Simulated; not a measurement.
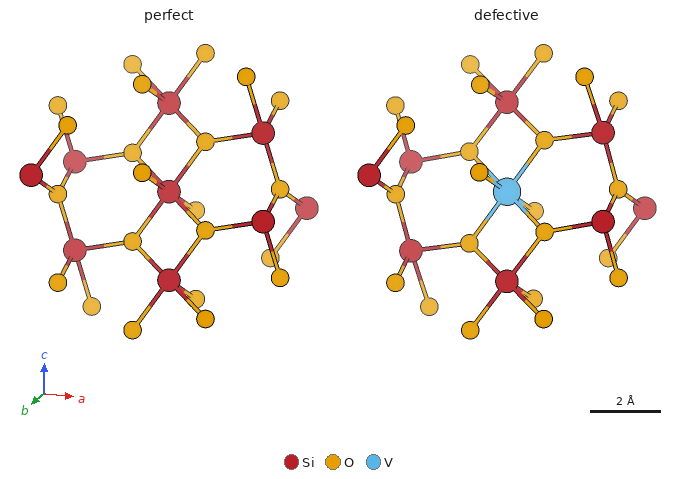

Left: perfect SiO₂. Right: the same region with one point defect, after relaxing the atoms in a supercell of 72 sites. A ball-and-stick model of the atoms within 4.6 Å of one point, in a slice 4.2 Å thick across the line of sight, seen from a free direction.

These are results of DFT, PBEsol, PAW, plane waves, not measurements. (plane-wave cutoff 420 eV; k-point mesh 1 × 1 × 1; mesh shifted by (0.25, 0.25, 0.25); no spin polarisation) Fermi-Dirac smearing of 0.01 eV. A uniform background neutralises the charged cell. The axes drawn are those of the host's conventional cell.

Question: What kind of defect was made?

Answer: A silicon atom is replaced by vanadium.

The charge state of the cell is +1.

Question: How does the lattice respond?

Answer: In the host the Si atom has 6 O at 1.76 to 1.82 Å; the V atom ends with 6 O at 1.82 to 1.87 Å. Of the host's atoms, a silicon atom moves furthest from its site, by 0.06 Å.

Limits of the set-up: the periodic images lie only 8.0 Å apart, so the values are limited by the cell's size; the cell is charged, on a uniform background, and energies carry no finite-size correction.

Time and hardware: the PBEsol relaxation behind this (72 atoms in its input) took 20 s of wall time on 7 threads of Arm Neoverse V2. The command was `dft run in.yaml --threads 7 --pin off --max-ram 13300MiB --runs-dir r --events-out ev --progress --plain`. The machine was shared, so the time is rough. The program was a development build.
